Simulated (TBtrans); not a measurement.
# What passes: C chain with one N atom in line

The transmission of a C chain with one N atom in line, at zero bias (PBE in SIESTA and TBtrans, DZP basis). The grey steps count the channels that the perfect lead has open at each energy, the most that could pass. The atoms stand where they were built, without relaxation. Both spins are treated alike.

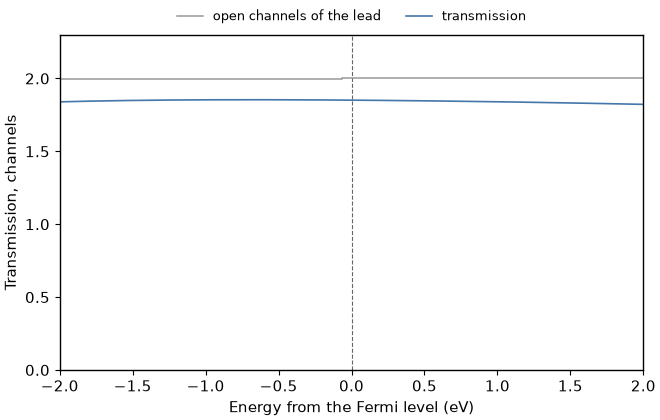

At the Fermi level the lead offers two channels for each spin, of which 1.85 get through. That makes a conductance of 1.85 G₀ (G₀ = 2e²/h). The leads are straight, evenly spaced chains, which a free chain of such atoms needn't be.

Unless a measurement is named, the values are calculated.

Measured cost: 13 s on 1 thread of Intel Xeon Platinum 8259CL at 2.50GHz (Skylake/Cascade Lake), shared host (TBtrans, transmission, PBE, C16N, 17 atoms, k-mesh 1×1×2, basis DZP, transverse mesh 1×1). The earlier runs whose files it reads are not counted.
